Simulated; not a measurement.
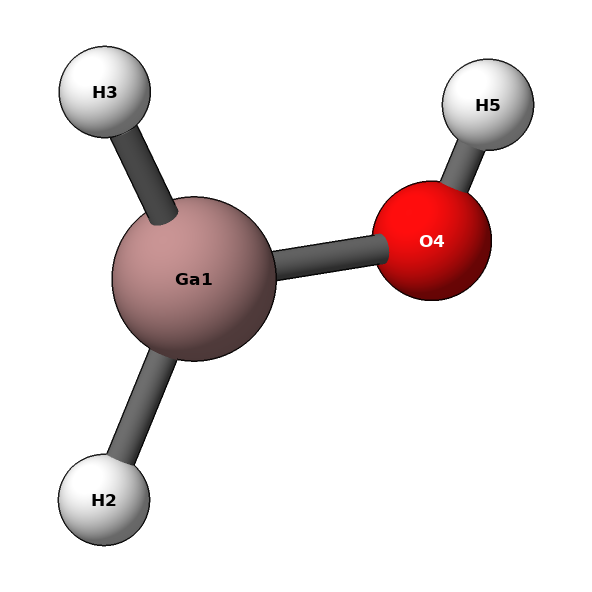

The questions are on Mulliken charges. The computed structure is the end point of a PBE0-D4/def2-TZVP optimisation. Level of theory: RKS PBE0-D4/def2-TZVP.

### Which atom carries the highest charge (most positive or least negative)?

Ga1 (0.41 e).

### And the lowest?

O4 (−0.56 e).

Give the Mulliken charges atom by atom.

```json
{"atom": "Ga1", "value (e)": "0.41"}
{"atom": "H2", "value (e)": "−0.07"}
{"atom": "H3", "value (e)": "−0.08"}
{"atom": "O4", "value (e)": "−0.56"}
{"atom": "H5", "value (e)": "0.31"}
```

Mulliken values depend strongly on the basis set and can even reverse the polarity of a bond.

Cost: the PBE0-D4/def2-TZVP relaxation behind this (5 atoms in its input) took 3.2 s (wall time) on 4 threads of Arm Neoverse V2. The host was shared with other jobs. The program was a development build.
